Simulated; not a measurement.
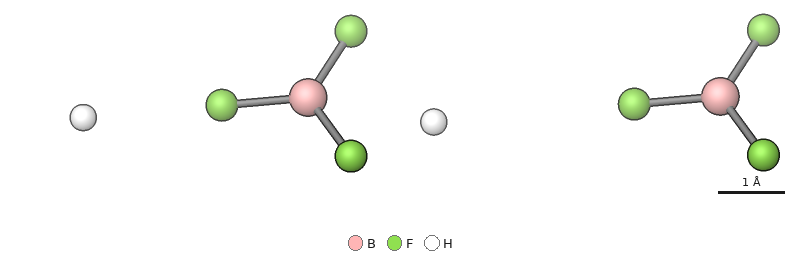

Two geometries of BHF3 (multiplicity 2), drawn at one scale. One is the start of a relaxation, the other its converged end. Style: ball-and-stick. Shown at a tilt.

All numbers below come from UKS PBE/def2-SVP. (collinear spin; force threshold 0.03 eV/Å; at most 50 steps)

> Which of the two is the end point?

The right one is the relaxed one. The run was meant to prepare an end point of a later path (reaction) calculation, from a guessed geometry; whether the relaxed structure still is that end point isn't judged here. The H atom moves most after the best rigid fit: 0.76 Å. By element the largest moves are H 0.76 Å, F 0.19 Å, B 0.19 Å. Over 6 accepted moves (7 points after the start) the energy falls by 2.24 kcal/mol. Largest force component: 0.36 eV/Å at the start, 0.027 eV/Å at the end. The line search rejected the trial step at point 4 of the run, counted from 0. The forces were under the threshold at step 5 (counted from 0), but the run went on from there. Cost: 33 s on 1 thread of Intel(R) Xeon(R) Processor @ 2.50GHz (Skylake/Cascade Lake), with other jobs on the host, peak memory 0.13 GiB.
